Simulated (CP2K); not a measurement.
# Si4H10 (SMILES [SiH3][SiH]([SiH3])[SiH3]): PM6

What is the vertical singlet–triplet gap of Si4H10 at PM6? 

The calculation is run with CP2K 2026.2.

9 further runs of the same task are left out: 4 that didn't finish, 5 set aside as unsound or not needed.

### Step 1. Starting point

The species is Si4H10 (14 atoms), meant as a singlet with charge 0. As SMILES, `[SiH3][SiH]([SiH3])[SiH3]`. Geometry: relaxed at PBE0-D4/def2-TZVP.

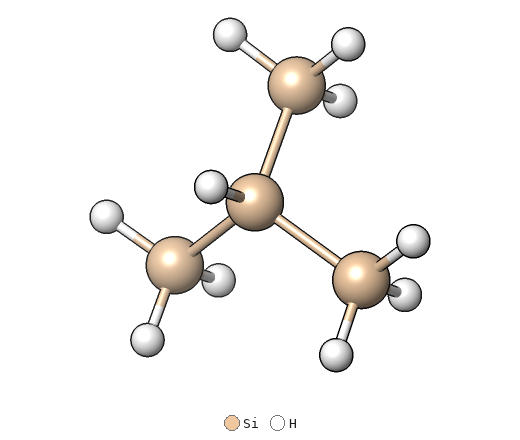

The structure, seen from a chosen angle (silicon light orange, hydrogen white).

### Step 2. A single-point energy at PM6

run.inp

```
&GLOBAL
   PROJECT run
   RUN_TYPE ENERGY
   PRINT_LEVEL MEDIUM
&END GLOBAL

&FORCE_EVAL
   METHOD Quickstep
   &DFT
      CHARGE 0
      MULTIPLICITY 1
      ! Quickstep
      &QS
         METHOD PM6
         EPS_DEFAULT 1.0E-10
         &SE
            &COULOMB
               CUTOFF [angstrom] 50
               RC_RANGE [angstrom] 0
            &END COULOMB
            &EXCHANGE
               CUTOFF [angstrom] 50
               RC_RANGE [angstrom] 0
            &END EXCHANGE
         &END SE
      &END QS
      &POISSON
         PERIODIC NONE
         POISSON_SOLVER ANALYTIC
      &END POISSON
      &SCF
         SCF_GUESS ATOMIC
         EPS_SCF 1.0E-07
         MAX_SCF 150
         ADDED_MOS 4
         &DIAGONALIZATION
            ALGORITHM STANDARD
         &END DIAGONALIZATION
         &MIXING
            METHOD DIRECT_P_MIXING
            ALPHA 0.4
         &END MIXING
      &END SCF
      ! extra output
      &PRINT
         &MOMENTS
            PERIODIC F
            REFERENCE COM
            MAX_MOMENT 1
         &END MOMENTS
         &MO ON
            ENERGIES T
            OCCUPATION_NUMBERS T
            NDIGITS 6
            &EACH
               QS_SCF 0
            &END EACH
            ADD_LAST NUMERIC
         &END MO
         &HIRSHFELD OFF
         &END HIRSHFELD
      &END PRINT
   &END DFT
   ! structure
   &SUBSYS
      &CELL
         ABC [angstrom] 12.7 14.1 12.8
         PERIODIC NONE
      &END CELL
      &COORD
         Si    -1.586600     0.449770    -1.468220
         Si    -0.437700    -0.033320     0.509060
         Si     1.124000     1.651140     0.941090
         Si     0.660040    -2.085920     0.297480
         H     -2.588800    -0.607930    -1.768740
         H     -2.287510     1.758070    -1.365710
         H     -0.615640     0.517850    -2.593590
         H     -1.409520    -0.107160     1.639330
         H      2.091010     1.722300    -0.187470
         H      1.875310     1.366450     2.193260
         H      0.452630     2.971990     1.075490
         H      1.404530    -2.417500     1.542160
         H      1.628750    -2.008150    -0.829180
         H     -0.310500    -3.177580     0.015050
      &END COORD
      &TOPOLOGY
         &CENTER_COORDINATES
         &END CENTER_COORDINATES
      &END TOPOLOGY
   &END SUBSYS
&END FORCE_EVAL
```

On the command line:

```
$ OMP_NUM_THREADS=1 cp2k.psmp -i run.inp -o run.out
```

Standard output:

```text
CP2K| version string:                                       CP2K version 2026.2
[...]
 GLOBAL| Method name                                                        CP2K
[...]
 GLOBAL| Run type                                                         ENERGY
[...]
                             - Atoms:                                         14
[...]
                             - Spherical basis functions:                     46
[...]
 Number of electrons:                                                         26
[...]
     1 P_Mix/Diag. 0.40E+00    0.0     0.74576217        -9.8601350715 -9.86E+00
[...]
    22 DIIS/Diag.  0.34E-07    0.0     0.00000008       -15.6662151409 -9.95E-14
  *** SCF run converged in    22 steps ***
  Core-core repulsion energy [eV]:                           1175.81324895633952
  Core Hamiltonian energy [eV]:                              -584.33533309034419
  Two-electron integral energy [eV]:                        -2035.55461929010721
  Electronic energy [eV]:                                   -1602.11264273539769
  Total energy [eV]:                                         -426.29939377905839
  Atomic reference energy [eV]:                               427.57715334516166
  Heat of formation [kcal/mol]:                                29.46583792636488
[...]
 SE_DIPOLE| Moment [Debye]          0.06938777       0.00527240      -0.08078111
 SE_DIPOLE| Derivative [a.u.]       0.00000000       0.00000000       0.00000000
 ENERGY| Total FORCE_EVAL ( QS ) energy [hartree]            -15.666215140923310
[...]
```

Run time: 1.3 s. Hardware: 1 thread of Intel Xeon at 2.70GHz, shared host; peak memory 0.19 GiB.

### Step 3. The triplet

run.inp

```
&FORCE_EVAL
 METHOD QS
 &DFT
  CHARGE 0
  MULTIPLICITY 3
  UNRESTRICTED_KOHN_SHAM T
  &QS
   METHOD PM6
   EPS_DEFAULT 1.0E-10
   &SE
    &COULOMB
     CUTOFF [angstrom] 50
     RC_RANGE [angstrom] 0
    &END COULOMB
    &EXCHANGE
     CUTOFF [angstrom] 50
     RC_RANGE [angstrom] 0
    &END EXCHANGE
   &END SE
  &END QS
  # cluster boundary conditions
  &POISSON
   PERIODIC NONE
   POISSON_SOLVER ANALYTIC
  &END POISSON
  &SCF
   SCF_GUESS ATOMIC
   EPS_SCF 1.0E-07
   MAX_SCF 150
   ADDED_MOS 4
   &DIAGONALIZATION
    ALGORITHM STANDARD
   &END DIAGONALIZATION
   &MIXING
    METHOD DIRECT_P_MIXING
    ALPHA 0.4
   &END MIXING
  &END SCF
  &PRINT
   &MOMENTS
    PERIODIC F
    REFERENCE COM
    MAX_MOMENT 1
   &END MOMENTS
   &MO ON
    ENERGIES T
    OCCUPATION_NUMBERS T
    NDIGITS 6
    &EACH
     QS_SCF 0
    &END EACH
    ADD_LAST NUMERIC
   &END MO
   &HIRSHFELD OFF
   &END HIRSHFELD
  &END PRINT
 &END DFT
 &SUBSYS
  # vacuum box
  &CELL
   ABC [angstrom] 12.7 14.1 12.8
   PERIODIC NONE
  &END CELL
  &COORD
   Si    -1.586600     0.449770    -1.468220
   Si    -0.437700    -0.033320     0.509060
   Si     1.124000     1.651140     0.941090
   Si     0.660040    -2.085920     0.297480
   H     -2.588800    -0.607930    -1.768740
   H     -2.287510     1.758070    -1.365710
   H     -0.615640     0.517850    -2.593590
   H     -1.409520    -0.107160     1.639330
   H      2.091010     1.722300    -0.187470
   H      1.875310     1.366450     2.193260
   H      0.452630     2.971990     1.075490
   H      1.404530    -2.417500     1.542160
   H      1.628750    -2.008150    -0.829180
   H     -0.310500    -3.177580     0.015050
  &END COORD
  &TOPOLOGY
   &CENTER_COORDINATES
   &END CENTER_COORDINATES
  &END TOPOLOGY
 &END SUBSYS
&END FORCE_EVAL
&GLOBAL
 PROJECT run
 RUN_TYPE ENERGY
 PRINT_LEVEL MEDIUM
&END GLOBAL
```

On the command line:

```
$ OMP_NUM_THREADS=1 cp2k.psmp run.inp > run.out
```

Standard output:

```text
CP2K| version string:                                       CP2K version 2026.2
[...]
 GLOBAL| Method name                                                        CP2K
[...]
 GLOBAL| Run type                                                         ENERGY
[...]
                             - Atoms:                                         14
[...]
                             - Spherical basis functions:                     46
[...]
 Number of electrons:                                                         14
[...]
     1 P_Mix/Diag. 0.40E+00    0.0     0.42738899        -9.8601350715 -9.86E+00
[...]
    77 DIIS/Diag.  0.42E-07    0.0     0.00000010       -15.5579837714 -1.07E-13
  *** SCF run converged in    77 steps ***
  Core-core repulsion energy [eV]:                           1175.81324895633952
  Core Hamiltonian energy [eV]:                              -583.02013640138921
  Two-electron integral energy [eV]:                        -2032.29476198653811
  Electronic energy [eV]:                                   -1599.16751739465826
  Total energy [eV]:                                         -423.35426843831880
  Atomic reference energy [eV]:                               427.57715334516166
  Heat of formation [kcal/mol]:                                97.38204709841598
[...]
 SE_DIPOLE| Moment [Debye]         -0.58135890       0.11185704      -0.22865702
 SE_DIPOLE| Derivative [a.u.]       0.00000000       0.00000000       0.00000000
 ENERGY| Total FORCE_EVAL ( QS ) energy [hartree]            -15.557983771424990
[...]
```

Run time: 1.9 s. Hardware: 1 thread of Intel Xeon at 2.70GHz, shared host; peak memory 0.19 GiB.

### Step 4. Summary of results

At PM6:

| quantity | value |
| --- | --- |
| singlet: total energy | -15.66622 Eh |
| singlet: dipole moment | 0.11 D |
| singlet: HOMO energy | -8.84 eV |
| singlet: LUMO energy | -1.04 eV |
| singlet: HOMO–LUMO gap | 7.80 eV |
| singlet: heat of formation | 29.5 kcal/mol |
| triplet: total energy | -15.55798 Eh |
| triplet: dipole moment | 0.63 D |
| triplet: HOMO energy (highest over α and β) | -6.10 eV |
| triplet: LUMO energy (lowest over α and β) | -4.09 eV |
| triplet: heat of formation | 97.4 kcal/mol |
| vertical energy of the triplet above the singlet | 2.945 eV |

In words: At this shape the triplet lies 2.95 eV (284 kJ/mol) above the singlet.
